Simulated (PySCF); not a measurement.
# NClO (nitrosyl chloride): CCSD(T)/STO-6G

What is the vertical ionisation energy of NClO (nitrosyl chloride) at CCSD(T)/STO-6G? 

Program for the calculation: PySCF 2.14.0.

19 further runs of the same task are left out: 8 that didn't finish, 11 set aside as unsound or not needed.

**1. The system as given**

NClO: 3 atoms, total charge 0, spin state singlet. As SMILES, `O=NCl`. The coordinates come from a GFN2-xTB relaxation.

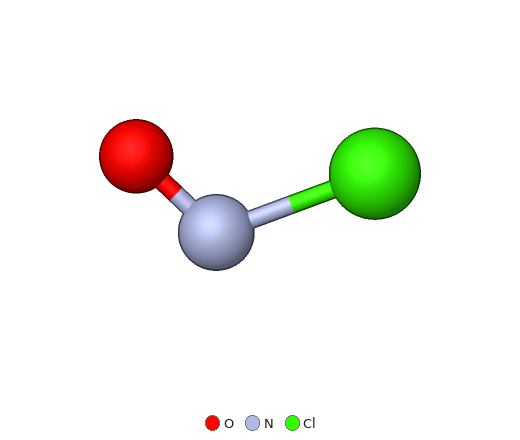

The structure, seen from a chosen angle (oxygen red, nitrogen light blue, chlorine green).

**2. The energy at CCSD(T)/STO-6G**

The input, job.py:

```python
# nitrosyl chloride
from pyscf import gto, cc

system = gto.Mole()
system.atom = 'O 0.995450 -0.326040 0.512650; N 0.005860 -0.551390 -0.056070; Cl -1.001310 0.877440 -0.456580'
system.basis = 'sto-6g'
system.max_memory = 1860
system.spin = 0
system.verbose = 3
system.build()

mf = system.RHF()
mf.conv_tol = 1e-10
mf.kernel()
if not mf.converged:
    mf = mf.newton().run(mf.mo_coeff, mf.mo_occ)

mycc = cc.CCSD(mf, frozen=7)
mycc.kernel()
e_t = mycc.ccsd_t()
e_final = mycc.e_tot + e_t
print('E(%s) = %.9f' % ('CCSD(T)', e_final))
```

Started as:

```console
$ OMP_NUM_THREADS=1 python job.py
```

What it wrote:

```text
converged SCF energy = -586.706215593761
E(CCSD) = -586.8682544323176  E_corr = -0.1620388385564825
CCSD(T) correction = -0.00611397759724551
E(CCSD(T)) = -586.874368410
```

Wall time 1 s (1 thread of AMD EPYC 7R43 (Zen 3), shared host); peak memory 0.12 GiB.

**3. The doublet cation at the same level**

The input, input.py:

```python
from pyscf import gto, cc

mol = gto.Mole()
mol.atom = '''
O      1.881128    -0.616126     0.968768
N      0.011074    -1.041976    -0.105957
Cl    -1.892202     1.658121    -0.862811
'''
mol.charge = 1
mol.basis = 'sto-6g'
mol.max_memory = 1860
mol.verbose = 3
mol.unit = 'bohr'
mol.spin = 1
mol.build()

mf = mol.UHF()
mf.conv_tol = 1e-10
mf.kernel()
if not mf.converged:
    mf = mf.newton().run(mf.mo_coeff, mf.mo_occ)

mycc = cc.CCSD(mf, frozen=7)
mycc.kernel()
e_t = mycc.ccsd_t()
energy = mycc.e_tot + e_t
print(f'total energy: {energy:.8f} hartree')
```

Started as:

```console
$ OMP_NUM_THREADS=1 python input.py
```

What it wrote:

```text
converged SCF energy = -586.363951413523  <S^2> = 0.89543878  2S+1 = 2.1405035
E(UCCSD) = -586.5485169342385  E_corr = -0.1845655207157547
UCCSD(T) correction = -0.00521742133844078
total energy: -586.55373436 hartree
```

Run time: 1.1 s. Hardware: 1 thread of AMD EPYC 7R43 (Zen 3), shared host; peak memory 0.12 GiB.

**4. Results**

Level: CCSD(T)/STO-6G, 7 core orbitals frozen.

| quantity | value |
| --- | --- |
| singlet NClO: total energy | -586.87437 Eh |
| singlet NClO: dipole moment (Hartree–Fock density) | 1.29 D |
| singlet NClO: HOMO energy (Hartree–Fock orbitals) | -9.99 eV |
| singlet NClO: LUMO energy (Hartree–Fock orbitals) | 4.10 eV |
| singlet NClO: HOMO–LUMO gap (Hartree–Fock orbitals) | 14.09 eV |
| singlet NClO: correlation energy (7 core orbitals frozen) | -168.2 mEh |
| singlet NClO: (T) correction | -6.11 mEh |
| singlet NClO: T1 diagnostic | 0.019 |
| doublet cation: total energy | -586.55373 Eh |
| doublet cation: HOMO energy (Hartree–Fock orbitals) (highest over α and β) | -20.83 eV |
| doublet cation: LUMO energy (Hartree–Fock orbitals) (lowest over α and β) | -8.68 eV |
| doublet cation: correlation energy (7 core orbitals frozen) | -189.8 mEh |
| doublet cation: (T) correction | -5.22 mEh |
| doublet cation: ⟨S²⟩ of the reference determinant | 0.895 |
| doublet cation: T1 diagnostic | 0.042 |
| vertical ionisation energy (to the doublet cation) | 8.725 eV |

The vertical ionisation energy comes to 8.72 eV (842 kJ/mol). In a minimal basis such a difference can be off by several eV, whatever the method. The triples (singlet NClO) make up 3.6 % of the correlation energy. ⟨S²⟩ (doublet cation) is 0.90 where a pure doublet has 0.75: the reference is spin-contaminated. Mulliken charges (doublet cation) of the mean-field density run from +0.28 on O1 to +0.40 on Cl3. The triples (doublet cation) make up 2.7 % of the correlation energy.
